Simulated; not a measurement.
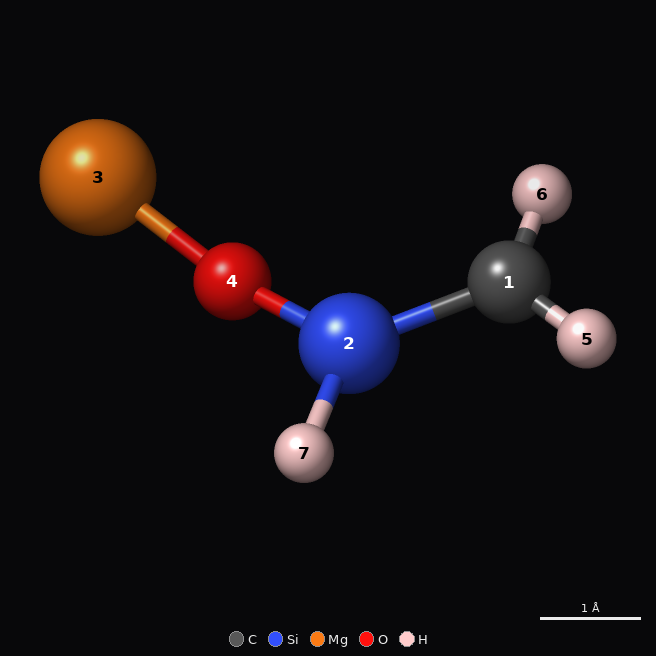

The view is orthographic, and the bar gives the scale. The species has charge +1 and is a spin singlet. The geometry was computed by an optimisation with PBE0-D4/def2-TZVP. No frequency run is at hand to confirm it as a minimum.

Write Cartesian coordinates in Å in the frame of the picture: x to the right, y up, z towards the viewer, origin at the mean of the atomic positions.

```xyz
7
CH3MgOSi
C    1.35   0.14   0.23
Si  -0.25  -0.48   0.20
Mg  -2.77   1.19  -1.24
O   -1.42   0.14  -0.70
H    2.13  -0.43   0.74
H    1.68   1.02  -0.30
H   -0.71  -1.58   1.07
```

Run time: the PBE0-D4/def2-TZVP run behind this (7 atoms in its input) took 43 s (wall time) on 2 threads of Arm Neoverse V1. The host was shared, so the time is rough. The program was a development build.
